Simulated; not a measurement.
# SiSnGe2: under pressure, part 2 of 3

Aim: for SiSnGe2, follow cell and modes under pressure.

DFT PBEsol, scalar-relativistic, plane waves, PAW. The cell was made up by rule, so the compound may not exist in this form.

## Step 3: Phonons at Γ at 5 GPa

The input, input.yaml:

```yaml
crystal:
  lattice:
    - [4.0141424675, 0.0, 0.0]
    - [0.0, 4.0141424675, 0.0]
    - [0.0, 0.0, 5.7241432982]
  atoms:
    - { symbol: Si, position: [0.0, 0.0, 0.0] }
    - { symbol: Sn, position: [0.5, 0.5, 0.5] }
    - { symbol: Ge, position: [0.5, 0.0, 0.7757635437] }
    - { symbol: Ge, position: [0.0, 0.5, 0.2242364563] }
basis:
  ecutwfc: 420
kpoints:
  mp_grid: { grid: [10, 10, 8] }
hamiltonian:
  xc: pbesol
scf:
  occupations: { method: fermi_dirac, width: 0.15 }
output:
  eigenvalues: true
phonons:
  method: dfpt
  eigenvectors: true
```

Launch:

```sh
> dft run input.yaml --threads 2 --pin off --max-ram 6144MiB --backend cpu --events-out ev --progress --plain --runs-dir out
```

The log of the run (excerpt; [...] marks lines left out):

```text
Warning: RAYON_NUM_THREADS=2 ignored (pool sized by the plan → 2); use --threads N
band count auto-derived: 29 (N_el = 46.0; filled up to band 23; 28 by the electrons, moments and atoms)
zone centre: on kpoints.mp_grid the ground state, and the responses unless they are solved on pairs of k-points, stand on 180 of the mesh's 800 k-points, reduced under 4 symmetry operations, with k and −k counted as one. Each operation leaves every solved displacement unchanged or reverses it
[...]
  k mesh reduced under 4 symmetry operations, with k and −k counted as one. Each operation leaves every solved displacement unchanged or reverses it
  ASR residual: 2.113e-5 → 0.000e0 eV/Å²; symmetrization residual: 1.159e-5 eV/Å²
  ASR residual per site (eV/Å²): 1.47e-5 1.60e-5 2.11e-5 2.11e-5
  Γ frequencies (cm⁻¹): 0.00 0.00 0.00 53.58 53.58 229.51 233.13 253.32 253.32 385.78 392.75 392.75
  non-analytic LO–TO correction: not included (Born effective charges unavailable; polar crystals: no LO–TO splitting at Γ)
```

Run time: 2.4 min. Hardware: 2 threads of Intel Xeon Platinum 8488C (Sapphire Rapids), shared host; peak memory 1.9 GiB.

The optical modes at Γ, the three translations left out (i: imaginary):

| cm⁻¹ | meV | modes |
| --- | --- | --- |
| 54 | 6.6 | 2 |
| 230 | 28.5 | 1 |
| 233 | 28.9 | 1 |
| 253 | 31.4 | 2 |
| 386 | 47.8 | 1 |
| 393 | 48.7 | 2 |

## Step 4: The cell under 15 GPa

What is minimised here is the enthalpy; the energy can go up as the cell is squeezed.

Edit input.yaml of step 3 so:

```diff
@@ -19,5 +19,9 @@
 output:
+  forces: true
+  stress: true
   eigenvalues: true
-phonons:
-  method: dfpt
-  eigenvectors: true
+relax:
+  adjacent_minimum: "off"
+  f_tol: 0.001
+  max_steps: 60
+  cell: { stress_tol: 0.02, p_target: 15.0 }
```

Launch:

```sh
> dft run input.yaml --threads 2 --pin off --max-ram 6144MiB --backend cpu --events-out ev --progress --plain --runs-dir out
```

The log of the run:

```text
Warning: RAYON_NUM_THREADS=2 ignored (pool sized by the plan → 2); use --threads N
band count auto-derived: 29 (N_el = 46.0; filled up to band 23; 28 by the electrons, moments and atoms)
[... 8 set-up lines as earlier in the session ...]
Crystal: 4 atoms, lattice volume = 92.235 Å³
Basis set: ecut = 420 eV, 1835 PW (Γ), exchange–correlation on 54×54×80 points (8 copies of the dense FFT grid, shifted against one another)
Bands: 29, of which v1, the nominal top of the filled ones, is band 23 counted from 1 (22 counted from 0)
[... 1 set-up line as earlier in the session ...]
Space group: P-4m2 (ITA 115), of the structure as read, at distance tolerance 4.5e-5 Å
k-points: 105 of 800 (time reversal used)
[... 13 set-up lines as earlier in the session ...]
SCF iter   1: F=—  HF=-15077.896837 eV  |F-HF|=—  |Δ(HF+E_count)|=         —  Δρ=3.31e-3  dr2=2.45e-2  ethr=1.77e-3  ⟨swp⟩=6.3  Hψ=13767  notcnv=0
preconditioner: auto → Kerker (q_TF=auto, 2.430 Å⁻¹)  [metal: Δε(μ)=0.052 eV  Ē_g=20.507 eV  σ=0.150 eV  W_gap=0.09  n_scr=20 (ndim 8)  ℏωp=26.2 eV  f_vac=0.018  D(μ)=0.22/eV (n_scr^D=0)]
SCF iter   2: F=—  HF=-15077.890214 eV  |F-HF|=—  |Δ(HF+E_count)|=   6.62e-3  Δρ=2.27e-3  dr2=1.05e-2  ethr=5.32e-5  ⟨swp⟩=1.1  Hψ=3895  notcnv=0
SCF iter   3: F=—  HF=-15077.888080 eV  |F-HF|=—  |Δ(HF+E_count)|=   2.13e-3  Δρ=1.36e-3  dr2=1.25e-3  ethr=2.28e-5  ⟨swp⟩=2.9  Hψ=6355  notcnv=0
SCF iter   4: F=—  HF=-15077.887402 eV  |F-HF|=—  |Δ(HF+E_count)|=   6.78e-4  Δρ=6.89e-4  dr2=4.89e-4  ethr=2.71e-6  ⟨swp⟩=2.0  Hψ=4627  notcnv=0
SCF iter   5: F=—  HF=-15077.887285 eV  |F-HF|=—  |Δ(HF+E_count)|=   1.18e-4  Δρ=1.71e-4  dr2=5.18e-5  ethr=1.06e-6  ⟨swp⟩=2.0  Hψ=4408  notcnv=0
SCF iter   6: F=—  HF=-15077.887362 eV  |F-HF|=—  |Δ(HF+E_count)|=   7.71e-5  Δρ=2.08e-4  dr2=2.77e-5  ethr=1.13e-7  ⟨swp⟩=2.0  Hψ=5467  notcnv=0
SCF iter   7: F=—  HF=-15077.887344 eV  |F-HF|=—  |Δ(HF+E_count)|=   1.80e-5  Δρ=4.62e-5  dr2=2.85e-6  ethr=6.02e-8  ⟨swp⟩=2.0  Hψ=5350  notcnv=0
SCF iter   8: F=—  HF=-15077.887343 eV  |F-HF|=—  |Δ(HF+E_count)|=   2.38e-7  Δρ=1.28e-5  dr2=2.13e-7  ethr=6.20e-9  ⟨swp⟩=2.0  Hψ=4421  notcnv=0
SCF iter   9: F=-15077.887343 eV  HF=-15077.887343 eV  |F-HF|=5.17e-8  |Δ(HF+E_count)|=   2.74e-9  Δρ=7.78e-6  dr2=4.73e-8  ethr=2.17e-10  ⟨swp⟩=5.8  Hψ=12349  notcnv=0
SCF 1 converged in 9 iterations: F = -15077.887343 eV  dr2 = 4.73e-8
relax step   1: F+E_penalty+E_count = -15077.88734332 eV  Δ(F+E_penalty+E_count) = +0.000e0 eV  max|allowed force component| = 1.877e-4 eV/Å  Δτ_max = 0.0000 Å  P = +4.998 GPa  Ω = 92.235 Å³  (9 SCF iters, dr2 threshold 1.00e-7 eV, accepted)
Crystal: 4 atoms, lattice volume = 80.295 Å³
Basis set: ecut = 420 eV, 1539 PW (Γ), exchange–correlation on 54×54×80 points (8 copies of the dense FFT grid, shifted against one another)
[... 2 set-up lines as earlier in the session ...]
iter 1 solved again at ethr=1.13e-4 eV; its pass at ethr=3.10e-3 eV (dr2=5.18e-2 eV) is discarded
SCF iter   1: F=—  HF=-15076.939262 eV  |F-HF|=—  |Δ(HF+E_count)|=         —  Δρ=7.20e-3  dr2=5.30e-2  ethr=1.13e-4  ⟨swp⟩=1.0  Hψ=16448  notcnv=0
preconditioner: auto → Kerker (q_TF=auto, 2.486 Å⁻¹)  [metal: Δε(μ)=0.058 eV  Ē_g=21.106 eV  σ=0.150 eV  W_gap=0.10  n_scr=20 (ndim 8)  ℏωp=28.1 eV  f_vac=0.000  D(μ)=0.22/eV (n_scr^D=0)]
SCF iter   2: F=—  HF=-15076.933452 eV  |F-HF|=—  |Δ(HF+E_count)|=   5.81e-3  Δρ=4.74e-3  dr2=2.58e-2  ethr=1.13e-4  ⟨swp⟩=1.0  Hψ=3045  notcnv=0
SCF iter   3: F=—  HF=-15076.928394 eV  |F-HF|=—  |Δ(HF+E_count)|=   5.06e-3  Δρ=9.92e-4  dr2=9.25e-4  ethr=5.60e-5  ⟨swp⟩=2.0  Hψ=3769  notcnv=0
SCF iter   4: F=—  HF=-15076.928655 eV  |F-HF|=—  |Δ(HF+E_count)|=   2.61e-4  Δρ=4.83e-4  dr2=1.95e-4  ethr=2.01e-6  ⟨swp⟩=2.0  Hψ=5465  notcnv=0
SCF iter   5: F=—  HF=-15076.928624 eV  |F-HF|=—  |Δ(HF+E_count)|=   3.14e-5  Δρ=1.54e-4  dr2=2.72e-5  ethr=4.24e-7  ⟨swp⟩=2.0  Hψ=5379  notcnv=0
SCF iter   6: F=—  HF=-15076.928632 eV  |F-HF|=—  |Δ(HF+E_count)|=   8.59e-6  Δρ=4.24e-5  dr2=1.23e-6  ethr=5.91e-8  ⟨swp⟩=2.0  Hψ=5471  notcnv=0
SCF iter   7: F=-15076.928632 eV  HF=-15076.928633 eV  |F-HF|=4.87e-8  |Δ(HF+E_count)|=   1.93e-7  Δρ=1.19e-5  dr2=2.29e-7  ethr=8.70e-10  ⟨swp⟩=7.1  Hψ=12703  notcnv=0
SCF 2 converged in 7 iterations: F = -15076.928632 eV  dr2 = 2.29e-7
relax step   2: F+E_penalty+E_count = -15076.92863246 eV  Δ(F+E_penalty+E_count) = +9.587e-1 eV  max|allowed force component| = 1.040e0 eV/Å  Δτ_max = 0.0425 Å  P = +21.717 GPa  Ω = 80.295 Å³  energy of the carried Pulay correction = +2.498e-3 eV  (7 SCF iters, dr2 threshold 4.00e-7 eV, accepted)
Crystal: 4 atoms, lattice volume = 84.500 Å³
Basis set: ecut = 420 eV, 1675 PW (Γ), exchange–correlation on 54×54×80 points (8 copies of the dense FFT grid, shifted against one another)
iter 1 solved again at ethr=2.24e-5 eV; its pass at ethr=3.10e-3 eV (dr2=1.03e-2 eV) is discarded
SCF iter   1: F=—  HF=-15077.443917 eV  |F-HF|=—  |Δ(HF+E_count)|=         —  Δρ=4.09e-3  dr2=1.04e-2  ethr=2.24e-5  ⟨swp⟩=1.5  Hψ=16266  notcnv=0
preconditioner: auto → Kerker (q_TF=auto, 2.465 Å⁻¹)  [metal: Δε(μ)=0.182 eV  Ē_g=20.851 eV  σ=0.150 eV  W_gap=0.29  n_scr=20 (ndim 8)  ℏωp=27.4 eV  f_vac=0.012  D(μ)=0.25/eV (n_scr^D=0)]
SCF iter   2: F=—  HF=-15077.443387 eV  |F-HF|=—  |Δ(HF+E_count)|=   5.30e-4  Δρ=2.51e-3  dr2=4.88e-3  ethr=2.24e-5  ⟨swp⟩=1.0  Hψ=3045  notcnv=0
SCF iter   3: F=—  HF=-15077.443004 eV  |F-HF|=—  |Δ(HF+E_count)|=   3.84e-4  Δρ=4.79e-4  dr2=2.30e-4  ethr=1.06e-5  ⟨swp⟩=2.0  Hψ=3701  notcnv=0
SCF iter   4: F=—  HF=-15077.443092 eV  |F-HF|=—  |Δ(HF+E_count)|=   8.84e-5  Δρ=2.06e-4  dr2=3.96e-5  ethr=5.00e-7  ⟨swp⟩=2.0  Hψ=5466  notcnv=0
SCF iter   5: F=—  HF=-15077.443086 eV  |F-HF|=—  |Δ(HF+E_count)|=   5.77e-6  Δρ=7.13e-5  dr2=5.68e-6  ethr=8.62e-8  ⟨swp⟩=2.0  Hψ=5464  notcnv=0
SCF iter   6: F=-15077.443088 eV  HF=-15077.443088 eV  |F-HF|=6.26e-8  |Δ(HF+E_count)|=   1.60e-6  Δρ=2.34e-5  dr2=3.58e-7  ethr=8.70e-10  ⟨swp⟩=4.5  Hψ=13689  notcnv=0
SCF 3 converged in 6 iterations: F = -15077.443088 eV  dr2 = 3.58e-7
relax step   3: F+E_penalty+E_count = -15077.44308780 eV  Δ(F+E_penalty+E_count) = -5.145e-1 eV  max|allowed force component| = 3.682e-2 eV/Å  Δτ_max = 0.0534 Å  P = +14.138 GPa  Ω = 84.500 Å³  energy of the carried Pulay correction = +1.580e-3 eV  (6 SCF iters, dr2 threshold 4.00e-7 eV, accepted)
Crystal: 4 atoms, lattice volume = 83.974 Å³
iter 1 solved again at ethr=2.51e-7 eV; its pass at ethr=3.10e-3 eV (dr2=1.16e-4 eV) is discarded
SCF iter   1: F=—  HF=-15077.395548 eV  |F-HF|=—  |Δ(HF+E_count)|=         —  Δρ=3.25e-4  dr2=1.31e-4  ethr=2.51e-7  ⟨swp⟩=2.9  Hψ=15394  notcnv=0
preconditioner: auto → Kerker (q_TF=auto, 2.468 Å⁻¹)  [metal: Δε(μ)=0.181 eV  Ē_g=20.877 eV  σ=0.150 eV  W_gap=0.28  n_scr=20 (ndim 8)  ℏωp=27.5 eV  f_vac=0.005  D(μ)=0.25/eV (n_scr^D=0)]
SCF iter   2: F=—  HF=-15077.395533 eV  |F-HF|=—  |Δ(HF+E_count)|=   1.47e-5  Δρ=2.14e-4  dr2=6.18e-5  ethr=2.51e-7  ⟨swp⟩=1.0  Hψ=3045  notcnv=0
SCF iter   3: F=—  HF=-15077.395521 eV  |F-HF|=—  |Δ(HF+E_count)|=   1.19e-5  Δρ=4.92e-5  dr2=2.57e-6  ethr=1.34e-7  ⟨swp⟩=2.0  Hψ=3686  notcnv=0
SCF iter   4: F=—  HF=-15077.395522 eV  |F-HF|=—  |Δ(HF+E_count)|=   2.11e-7  Δρ=2.54e-5  dr2=6.38e-7  ethr=8.70e-10  ⟨swp⟩=7.1  Hψ=14615  notcnv=0
SCF iter   5: F=-15077.395522 eV  HF=-15077.395522 eV  |F-HF|=1.97e-8  |Δ(HF+E_count)|=   1.36e-7  Δρ=8.25e-6  dr2=8.47e-8  ethr=8.70e-10  ⟨swp⟩=5.1  Hψ=10595  notcnv=0
SCF 4 converged in 5 iterations: F = -15077.395522 eV  dr2 = 8.47e-8
relax step   4: F+E_penalty+E_count = -15077.39552183 eV  Δ(F+E_penalty+E_count) = +4.757e-2 eV  max|allowed force component| = 5.996e-3 eV/Å  Δτ_max = 0.0013 Å  P = +14.936 GPa  Ω = 83.974 Å³  energy of the carried Pulay correction = +1.692e-3 eV  (5 SCF iters, dr2 threshold 4.00e-7 eV, accepted)
Crystal: 4 atoms, lattice volume = 83.932 Å³
iter 1 solved again at ethr=2.93e-9 eV; its pass at ethr=3.10e-3 eV (dr2=1.35e-6 eV) is discarded
SCF iter   1: F=—  HF=-15077.391631 eV  |F-HF|=—  |Δ(HF+E_count)|=         —  Δρ=3.85e-5  dr2=1.31e-6  ethr=2.93e-9  ⟨swp⟩=2.9  Hψ=15424  notcnv=0
preconditioner: auto → Kerker (q_TF=auto, 2.468 Å⁻¹)  [metal: Δε(μ)=0.181 eV  Ē_g=20.880 eV  σ=0.150 eV  W_gap=0.28  n_scr=20 (ndim 8)  ℏωp=27.5 eV  f_vac=0.005  D(μ)=0.25/eV (n_scr^D=0)]
SCF iter   2: F=—  HF=-15077.391631 eV  |F-HF|=—  |Δ(HF+E_count)|=   9.02e-7  Δρ=2.51e-5  dr2=6.63e-7  ethr=2.84e-9  ⟨swp⟩=1.0  Hψ=3045  notcnv=0
SCF iter   3: F=—  HF=-15077.391631 eV  |F-HF|=—  |Δ(HF+E_count)|=   4.83e-9  Δρ=5.86e-6  dr2=3.30e-8  ethr=1.44e-9  ⟨swp⟩=2.0  Hψ=3802  notcnv=0
SCF iter   4: F=-15077.391631 eV  HF=-15077.391631 eV  |F-HF|=4.03e-9  |Δ(HF+E_count)|=   5.19e-9  Δρ=2.89e-6  dr2=7.01e-9  ethr=2.88e-11  ⟨swp⟩=5.3  Hψ=11802  notcnv=0
SCF 5 converged in 4 iterations: F = -15077.391631 eV  dr2 = 7.01e-9
relax step   5: F+E_penalty+E_count = -15077.39163147 eV  Δ(F+E_penalty+E_count) = +3.890e-3 eV  max|allowed force component| = 2.672e-4 eV/Å  Δτ_max = 0.0003 Å  P = +15.001 GPa  Ω = 83.932 Å³  energy of the carried Pulay correction = +1.701e-3 eV  (4 SCF iters, dr2 threshold 1.32e-8 eV, accepted)
[... 1 set-up line as earlier in the session ...]
iter 1 solved again at ethr=8.00e-7 eV; its pass at ethr=3.10e-3 eV (dr2=3.68e-4 eV) is discarded
SCF iter   1: F=—  HF=-15077.390034 eV  |F-HF|=—  |Δ(HF+E_count)|=         —  Δρ=7.17e-5  dr2=7.13e-7  ethr=8.00e-7  ⟨swp⟩=2.2  Hψ=20274  notcnv=0
eigensolver tolerance schedule: the retry pair's looser diagonalisation over-reported the residual by 514.81 of it (diagonalisation noise at 0.15 of the residual, at the tolerance the schedule requests for it); recorded, not acted on — ethr = c·dr2/N_el stays at c = 1.0e-1
preconditioner: auto → Kerker (q_TF=auto, 2.468 Å⁻¹)  [metal: Δε(μ)=0.181 eV  Ē_g=20.880 eV  σ=0.150 eV  W_gap=0.28  n_scr=20 (ndim 8)  ℏωp=27.5 eV  f_vac=0.007  D(μ)=0.25/eV (n_scr^D=0)]
SCF iter   2: F=—  HF=-15077.390036 eV  |F-HF|=—  |Δ(HF+E_count)|=   1.61e-6  Δρ=4.81e-5  dr2=6.48e-7  ethr=1.55e-9  ⟨swp⟩=2.7  Hψ=5607  notcnv=0
SCF iter   3: F=—  HF=-15077.390036 eV  |F-HF|=—  |Δ(HF+E_count)|=   3.42e-7  Δρ=1.62e-5  dr2=8.61e-8  ethr=1.41e-9  ⟨swp⟩=2.1  Hψ=5471  notcnv=0
SCF iter   4: F=—  HF=-15077.390036 eV  |F-HF|=—  |Δ(HF+E_count)|=   2.44e-8  Δρ=2.66e-6  dr2=4.37e-9  ethr=1.87e-10  ⟨swp⟩=2.0  Hψ=4493  notcnv=0
SCF iter   5: F=—  HF=-15077.390036 eV  |F-HF|=—  |Δ(HF+E_count)|=  6.18e-10  Δρ=6.89e-7  dr2=2.76e-10  ethr=9.50e-12  ⟨swp⟩=2.0  Hψ=5466  notcnv=0
SCF iter   6: F=—  HF=-15077.390036 eV  |F-HF|=—  |Δ(HF+E_count)|=  3.42e-10  Δρ=1.32e-7  dr2=1.05e-11  ethr=1.00e-12  ⟨swp⟩=2.0  Hψ=5293  notcnv=0
SCF iter   7: F=-15077.390036 eV  HF=-15077.390036 eV  |F-HF|=3.64e-12  |Δ(HF+E_count)|=  3.64e-12  Δρ=2.26e-8  dr2=7.96e-13  ethr=1.00e-12  ⟨swp⟩=6.0  Hψ=12004  notcnv=0
SCF 6 converged in 7 iterations: F = -15077.390036 eV  dr2 = 7.96e-13
relax step   6: F+E_penalty+E_count = -15077.39003585 eV  Δ(F+E_penalty+E_count) = +1.596e-3 eV  max|allowed force component| = 1.462e-4 eV/Å  Δτ_max = 0.0000 Å  P = +14.997 GPa  Ω = 83.932 Å³  stress off target by 5.64e-3 GPa  SCF on the basis re-selected at this cell (its energy is not comparable with the rows above)  (7 SCF iters)
basis re-selected at this cell: Δ(F+E_penalty+E_count) = +1.596e-3 eV, ΔP = -0.004 GPa vs the last step (what re-selecting the basis moved, of the pressure what is left beyond the Pulay correction that the steps carried, after the strain that the cell walked since its last selection, with what the two solves' SCF thresholds leave and, on support functions, any second-order correction that the steps lacked; it is no measure of the basis error at this ecutwfc). This SCF's stress stands 5.64e-3 GPa from its target on what of the cell is left free (relax.cell.stress_tol is 2.00e-2 GPa) and its largest allowed force component is 1.46e-4 eV/Å (relax.f_tol is 1.00e-3 eV/Å): within both
SCF converged after 7 iterations
Free energy (F): -15077.390036 eV
Harris-Foulkes:  -15077.390036 eV  (|F-HF|=3.64e-12)
Internal energy: -15077.368147 eV  (E = F + TS)
E sigma→0 (E₀):  -15077.379091 eV
Entropy (-TS):   -0.021889 eV (-5.472 meV/atom)
Fermi energy:    10.102200 eV
--- Per-component energies (eV) ---
  E_band       = -341.616981
  E_kinetic    = 461.448477
  E_local      = -6024.958470  (includes V_loc(G=0)·N_el)
  E_nonlocal   = 839.204709
  E_hartree    = 2825.771071
  E_xc         = -588.091191
  E_vxc        = -278.982744  (∫ρ·V_xc dr)
  E_paw        = -8525.848533  (= ΣΔE_a)
  E_vpaw       = -989.871813  (= ΣTr[D̂ρ^β])
  E_aug_tail   = 0.000721  (compensation charges beyond the density's cutoff)
  E_ewald      = -4067.047204
  E_core_change = 2.152273  (= ΣΔE_core)
  E_smearing   = -0.021889  (= −TS)
  E_closure    = -0.000000  (closes the sum)
  Σ components = -15077.390036   (vs F -15077.390036, Δ=0.00e0)
--- Forces (eV/Å), atoms counted from 1 ---
  atom   1  Si    -0.00000000    -0.00000000     0.00000000
  atom   2  Sn     0.00000000     0.00000000     0.00000000
  atom   3  Ge     0.00000000     0.00000000    -0.00014616
  atom   4  Ge    -0.00000000     0.00000000     0.00014616
  max |Σ_I F_I| component: 2.78e-17 eV/Å
--- Stress (GPa, compression-positive) ---
       14.994361       0.000000      -0.000000
        0.000000      14.994361       0.000000
       -0.000000       0.000000      15.002438
  P = ⅓ Tr σ = 14.9971 GPa (149.971 kbar)
--- Band table (eV; the first three rows and the last of 105) ---
  k-point 0: bands = ["-14.7033", "-14.7033", "-14.6927", "-14.6796", "-14.6668", "-14.6668", "-14.6556", "-14.6484", "-14.6434", "-14.6315", "-11.6258", "-11.5565", "-11.5565", "-11.5206", "-11.5099", "-3.2589", "0.6813", "1.5358", "6.4703", "6.4703", "9.5040", "10.1911", "10.1911", "10.5365", "10.5777", "11.9113", "12.5658", "12.5658", "12.8089"]
  k-point 1: bands = ["-14.7035", "-14.7035", "-14.6923", "-14.6801", "-14.6665", "-14.6665", "-14.6554", "-14.6485", "-14.6429", "-14.6319", "-11.6258", "-11.5566", "-11.5566", "-11.5204", "-11.5099", "-3.1907", "0.0564", "2.2531", "6.5338", "6.5338", "9.0864", "9.8579", "9.8579", "10.3293", "10.6831", "12.4033", "12.7739", "12.9922", "12.9922"]
  k-point 2: bands = ["-14.7039", "-14.7039", "-14.6910", "-14.6815", "-14.6660", "-14.6660", "-14.6549", "-14.6488", "-14.6416", "-14.6332", "-11.6259", "-11.5569", "-11.5569", "-11.5198", "-11.5099", "-2.9884", "-0.7571", "3.3417", "6.7144", "6.7144", "8.0892", "9.2268", "9.2268", "10.2413", "10.9593", "12.2880", "13.5514", "13.9072", "13.9072"]
  k-point 104: bands = ["-14.7062", "-14.6839", "-14.6806", "-14.6749", "-14.6749", "-14.6658", "-14.6444", "-14.6444", "-14.6387", "-14.6387", "-11.6011", "-11.6011", "-11.5382", "-11.5193", "-11.5131", "0.8020", "0.8020", "1.3401", "2.2141", "5.4672", "5.5990", "5.5990", "5.6472", "14.2302", "14.2302", "14.4966", "14.4966", "14.6450", "14.6689"]
--- Relaxed structure (5 steps of the walk, 5 accepted, 1 SCFs on fresh bases) ---
  F+E_penalty+E_count = -15077.39003585 eV   max|allowed force component| = 1.462e-4 eV/Å   (the final SCF, on the basis selected at the relaxed cell)
  cell:  # Å, volume = 83.9319 Å³
    - [3.889657771453721, -3.44352946106256e-33, -6.92898589994878e-18]
    - [-2.074673029335828e-33, 3.889657771453721, 1.4629653114079445e-32]
    - [-9.88069270675783e-18, 2.086179838058989e-32, 5.5475894603001406]
  atoms:
    - { symbol: Si, position: [-5.997326826278232e-34, -1.1994653652556465e-35, 3.0305381707028623e-19] }
    - { symbol: Sn, position: [0.5, 0.5, 0.5] }
    - { symbol: Ge, position: [0.5, 1.8591713161462527e-33, 0.7773715558409653] }
    - { symbol: Ge, position: [6.364397217116182e-20, 0.5, 0.22262844415903463] }
```

It took 64 s on 2 threads of Intel Xeon Platinum 8488C (Sapphire Rapids), shared host; peak memory 0.6 GiB.

The steps of the relaxation:

```
step  E - E(step 1) (eV/cell)  largest force component (eV/Å)  pressure (GPa)  volume (Å³)
   1                   0.0000                          0.0002            5.00        92.24
   2                   0.9587                          1.0403           21.72        80.29
   3                   0.4443                          0.0368           14.14        84.50
   4                   0.4918                          0.0060           14.94        83.97
   5                   0.4957                          0.0003           15.00        83.93
   6                   0.4973                          0.0001           15.00        83.93
```

Step 1 is the start. Step 6 repeats the geometry before it on a plane-wave basis chosen anew for that cell, so its energy need not be comparable with the rows above.

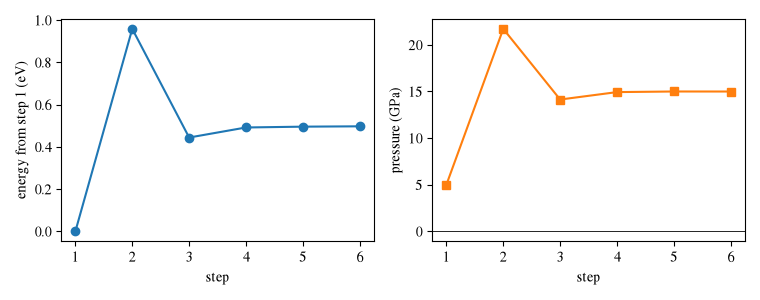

Energy and pressure along the relaxation.

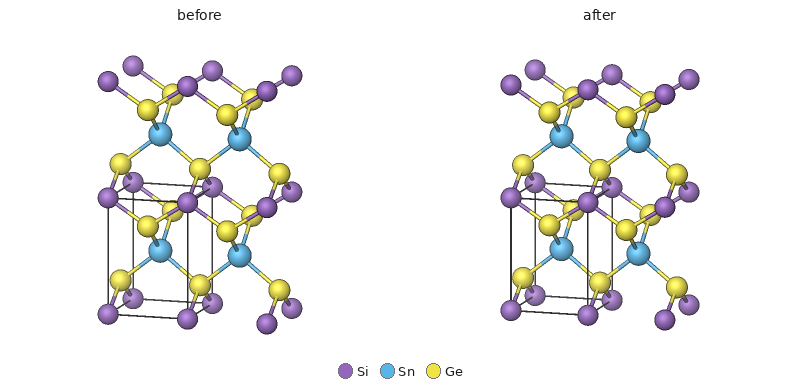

The structure before (left) and after (right) the relaxation, drawn at the same scale.

«Before» is this run's own start.

|  | before | after | change |
| --- | --- | --- | --- |
| a (Å) | 4.014 | 3.890 | -3.1 % |
| b (Å) | 4.014 | 3.890 | -3.1 % |
| c (Å) | 5.724 | 5.548 | -3.1 % |
| volume (Å³/atom) | 23.06 | 20.98 | -9.0 % |
| shortest distance (Å) | 2.382 | 2.304 | -3.3 % |
| space group (0.01 Å) | P-4m2 | P-4m2 | same |

The run keeps the 8 symmetry operations of the start, so it could not have lowered the symmetry.

[end of part 2 of 3]
